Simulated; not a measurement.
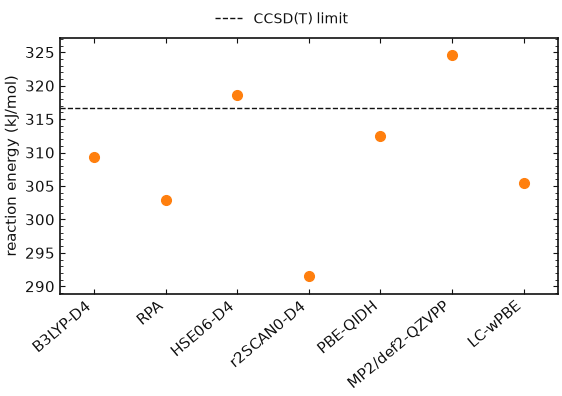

Electronic reaction energy of C₂H₇AlS ([CH3][AlH][CH2]S) → CH₂ ([CH2]) [triplet] + CH₅AlS ([CH3][AlH][SH]) (SMILES in brackets) at several levels (functionals in def2-TZVPP unless a basis is named), isolated molecules at PBE0-D4 triple-zeta geometries, minima by their frequencies, no zero-point or thermal terms. The line is frozen-core CCSD(T) at the basis limit (MP2 extrapolated from triple and quadruple zeta, plus CCSD(T) less MP2 in a smaller set). RPA and PBE-QIDH hold a correlation term that converges slowly with the basis, so part of the distance to the limit is basis error. No dispersion term is added to PBE-QIDH and LC-wPBE. The distance of MP2/def2-QZVPP to the limit includes basis error. The limit lies 11.3 kJ/mol from CCSD(T)/def2-TZVPP, so the line itself is uncertain by a part of that.

Question: Which level comes closest to the line (CCSD(T) limit), and which misses most?

Answer: Closest HSE06-D4 (318.6 kJ/mol), against 316.6 kJ/mol; farthest r2SCAN0-D4 (291.5 kJ/mol).

Question: Give the values.

Answer:
```csv
level,kJ/mol,less CCSD(T) limit
B3LYP-D4,309.3,−7.3
RPA,302.9,−13.7
HSE06-D4,318.6,2.0
r2SCAN0-D4,291.5,−25.1
PBE-QIDH,312.5,−4.1
MP2/def2-QZVPP,324.5,7.9
LC-wPBE,305.4,−11.2
CCSD(T) limit,316.6,0.0
```

Caveats: one conformer of each flexible molecule; other spin states of the triplet species weren't compared here.
